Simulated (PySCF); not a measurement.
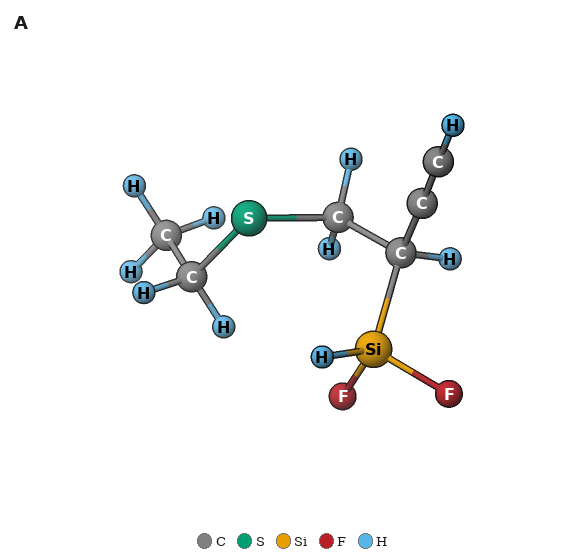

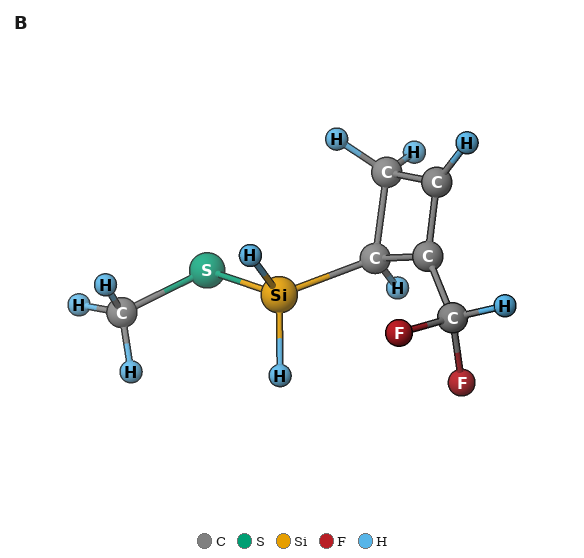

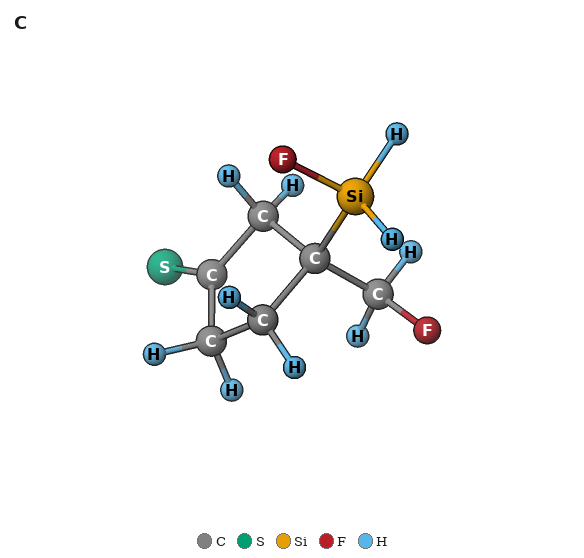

3 stationary structures of one formula. Geometries: GFN2-xTB. Electronic energies: PBE0/pcSseg-1 (PySCF 2.14.0), without zero-point energy. No frequency run is at hand to confirm each as a minimum. Each is one conformer, not always the lowest.

**How are they related?**

They are constitutional isomers of C6H10F2SSi: A `C#C[C@H](CSCC)[SiH](F)F`, B `CS[SiH2][C@H]1CC=C1C(F)F`, C `FC[C@]1([SiH2]F)CCC(=S)C1`.

**Which structure is the most stable?**

A is lowest; C lies 7.6 kcal/mol above it, B lies 50.1 kcal/mol above it.

The geometry is semi-empirical. Around Si such bond lengths and angles can be off by a tenth of an ångström or more and by several degrees, and values that hang on the shape move with them.

Timing: 3 timed runs behind this (PBE0/pcSseg-1 NMR shielding; inputs of 20 atoms) needed 99 s to 2.3 min of wall time each, on one thread of Arm Neoverse N1. The hosts were shared, so the times are rough.
